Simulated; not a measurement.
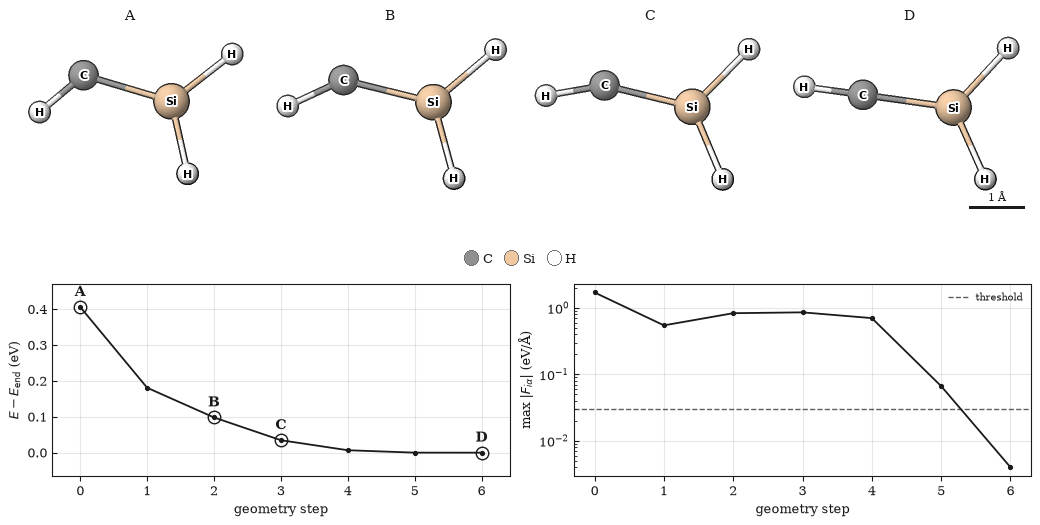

Frames of a relaxation of CH$_{3}$Si (multiplicity 2), marked on the history of the run. The picture is a ball-and-stick view, seen at a tilt.

The calculation used UKS PBE-D4/def2-SVP.

Input
```yaml
crystal:
  periodic: [false, false, false]
  atoms:
    - {symbol: C, position_ang: [0.683439, 0.698241, -0.561855]}
    - {symbol: Si, position_ang: [-0.294416, -0.592700, -0.030669]}
    - {symbol: H, position_ang: [-0.960667, -0.519773, 1.221206]}
    - {symbol: H, position_ang: [-0.499050, -1.782272, -0.778628]}
    - {symbol: H, position_ang: [0.812760, 1.571770, 0.024509]}
basis:
  gaussian: {orbitals: def2-SVP}
magnetization: {spin_polarized: true, initial_magnetization: 1}
hamiltonian: {xc: pbe, dispersion: d4}
relax: {f_tol: 0.03, max_steps: 250}
```

Launched with:
```bash
dft run in.yaml --threads 2 --pin off --events-out ev --progress --plain --max-ram 4352MiB
```

Q: What happens along the run?

A: Over 6 geometry steps the energy falls by 0.406 eV. The largest force component goes from 1.7 to 0.004 eV/Å. The atom that moves furthest after the best rigid fit is H5 (0.56 Å). By element the largest moves are H 0.56 Å, C 0.37 Å, Si 0.12 Å. Near-neighbour distances that change, for instance: Si2–H3 1.420 → 1.498 Å, C1–H5 1.060 → 1.091 Å, C1–Si2 1.704 → 1.690 Å. Bond angles that change, for instance: Si2–C1–H5 121.5° → 179.7°, C1–Si2–H3 120.3° → 122.6°. Cost: 5.5 s on 2 threads of Arm Neoverse V2 (shared host). From step 0 to 2: H5 moves most (0.25 Å), energy −0.308 eV. From step 2 to 3: H5 moves most (0.20 Å), energy −0.063 eV. From step 3 to 6: C1 moves most (0.18 Å), energy −0.035 eV.

```csv
step,"E − E(0), eV","largest force component, eV/Å"
0,0.0000,1.7122
1,-0.2251,0.5477
2,-0.3080,0.8352
3,-0.3714,0.8600
4,-0.3994,0.7043
5,-0.4061,0.0667
6,-0.4062,0.0040
```
